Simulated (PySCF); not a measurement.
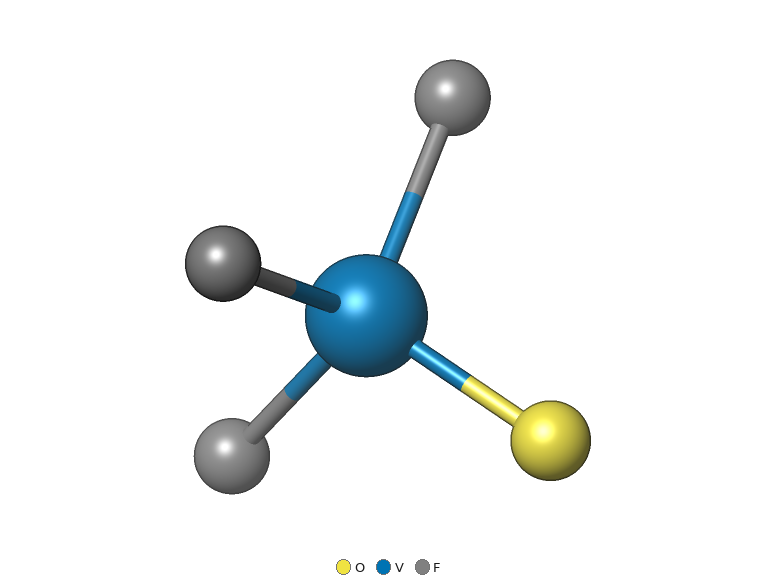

A ball-and-stick model of a molecule. Every bond is drawn as one stick, whatever its order.

The species is neutral and a spin singlet.

**What is the molecular formula?**

VOF3, 5 atoms: 1 vanadium, 1 oxygen and 3 fluorine.

**Count the bonded pairs by element.**

3 F–V, 1 O–V.

**What is the point group of this geometry?**

C3v.

The parts below concern this one geometry. Atoms keep their numbers from picture to picture. Computed geometry: PBE0-D3(BJ)/def2-SVP optimisation. No frequency run is at hand to confirm it as a minimum.

### Geometry

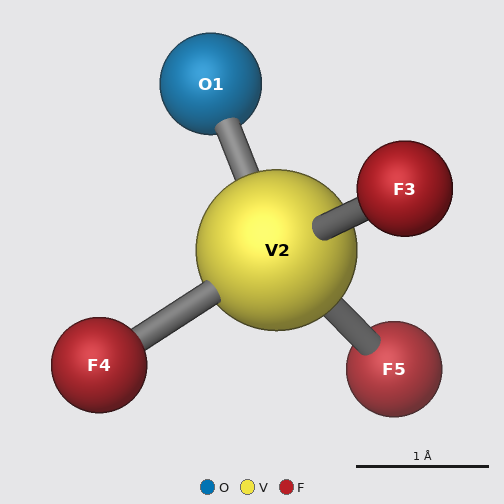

Numbered structure. No frequency run is at hand to confirm it as a minimum.

List the bonds and their lengths.

```
 bond  length (Å)
O1–V2       1.531
V2–F3       1.699
V2–F4       1.699
V2–F5       1.699
```

### Quadrupole coupling

No frequency run is at hand to confirm it as a minimum. Electric field gradients from the ground-state density, PBE0/pcSseg-1 in chloroform (IEF-PCM) (PySCF 2.14.0), non-relativistic apart from any core potentials.

Give the largest field-gradient component, the quadrupole coupling constant and the asymmetry for 17O at O1 (Q = −25.6 mb).

```
atom  V_zz (a.u.)  e²qQ/h (MHz)     η
  O1       −0.057         0.345  0.02
```

### Levels of theory compared

No frequency run is at hand to confirm it as a minimum. Program: PySCF 2.14.0.

Tabulate HOMO–LUMO gap (eV), HOMO energy (eV) at these levels: BHandHLYP/aug-pcX-1 (pcseg-1 on H) (def2-SVPD on V); PBE0/pcSseg-1 in chloroform (IEF-PCM); PBE0/pcSseg-1 in tetrahydrofuran (IEF-PCM); WP04/pcSseg-1 in chloroform (IEF-PCM); ωB97X-D/def2-SVPD; ωB97X-D/def2-SVPD in chloroform (IEF-PCM); ωB97X-D/def2-SVPD in tetrahydrofuran (IEF-PCM); ωB97X-D/pcSseg-1 in chloroform (IEF-PCM).

```tsv
level	HOMO–LUMO gap (eV)	HOMO energy (eV)
BHandHLYP/aug-pcX-1 (pcseg-1 on H) (def2-SVPD on V)	10.20	−13.37
PBE0/pcSseg-1 in chloroform (IEF-PCM)	7.46	−11.43
PBE0/pcSseg-1 in tetrahydrofuran (IEF-PCM)	7.46	−11.41
WP04/pcSseg-1 in chloroform (IEF-PCM)	5.83	−12.69
ωB97X-D/def2-SVPD	11.24	−13.61
ωB97X-D/def2-SVPD in chloroform (IEF-PCM)	11.24	−13.48
ωB97X-D/def2-SVPD in tetrahydrofuran (IEF-PCM)	11.24	−13.46
ωB97X-D/pcSseg-1 in chloroform (IEF-PCM)	11.25	−13.45
```

### Dipole moment

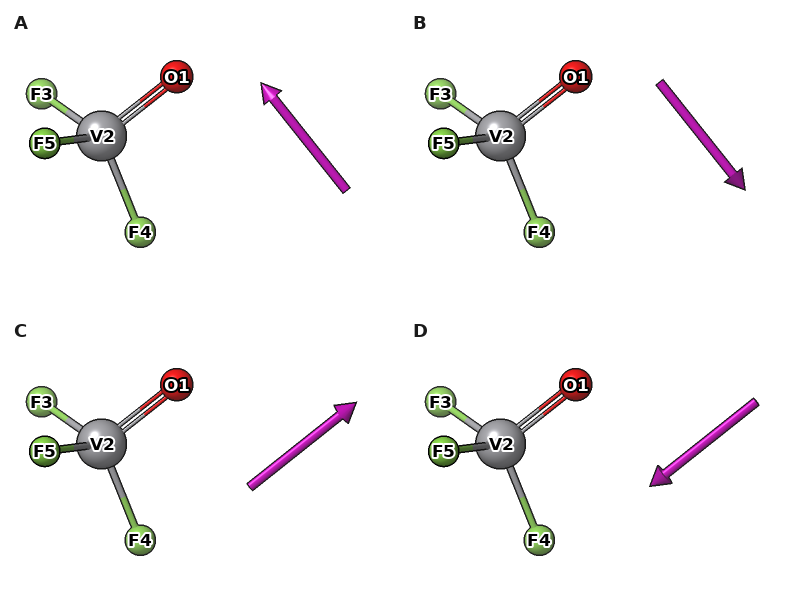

The same molecule four times, each with an arrow. No frequency run is at hand to confirm it as a minimum. Properties computed with PBE0/pcSseg-1 in chloroform (IEF-PCM) (PySCF 2.14.0).

**Which arrow points along the dipole moment, from the negative to the positive end?**

D. The dipole moment is 0.40 D; it points from the side of O1 to the side of F3, F4, F5 (the outermost atoms at the two ends).

### NMR shielding

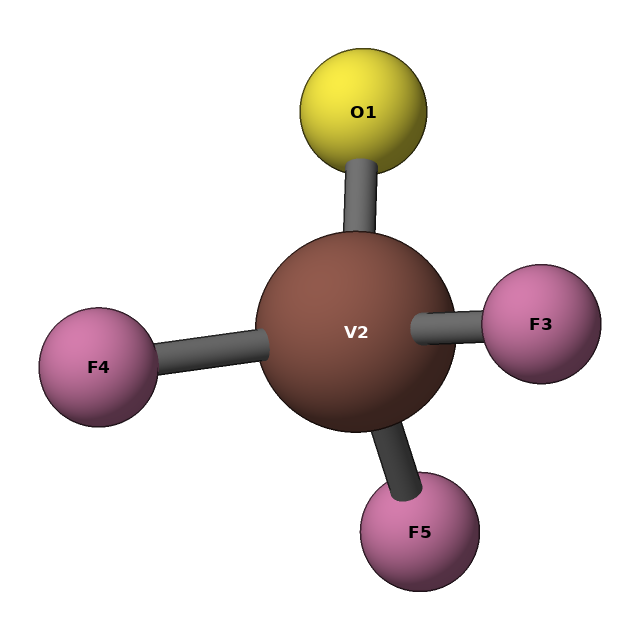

No frequency run is at hand to confirm it as a minimum. Level of theory: GIAO WP04/pcSseg-1 NMR shielding, non-relativistic, IEF-PCM chloroform (PySCF 2.14.0). Principal shieldings σ11 ≤ σ22 ≤ σ33, span Ω = σ33 − σ11, skew κ = 3(σiso − σ22)/Ω.

Give the shielding tensors of the V atoms.

| atom | σ11 | σ22 | σ33 | σiso | Ω | κ |
| --- | --- | --- | --- | --- | --- | --- |
| V2 | −1608.8 | −1608.2 | −947.3 | −1388.1 | 661.5 | 1.00 |

Shieldings and span in ppm.

Time and hardware: 9 timed runs behind this (inputs of 5 atoms) took 12 to 22 s of wall time each (median 18 s), on one thread (processor not recorded). For example: WP04/pcSseg-1 NMR shielding, 12 s; PBE0/pcSseg-1 NMR shielding (2 runs), 12 s each; wB97X-D/pcSseg-1 NMR shielding, 15 s; PBE0-D3(BJ)/def2-SVP geometry optimisation, 18 s; TDDFT wB97X-D/def2-SVPD (3 runs), 19 to 22 s each. The times give a sense of scale, and aren't a controlled comparison.
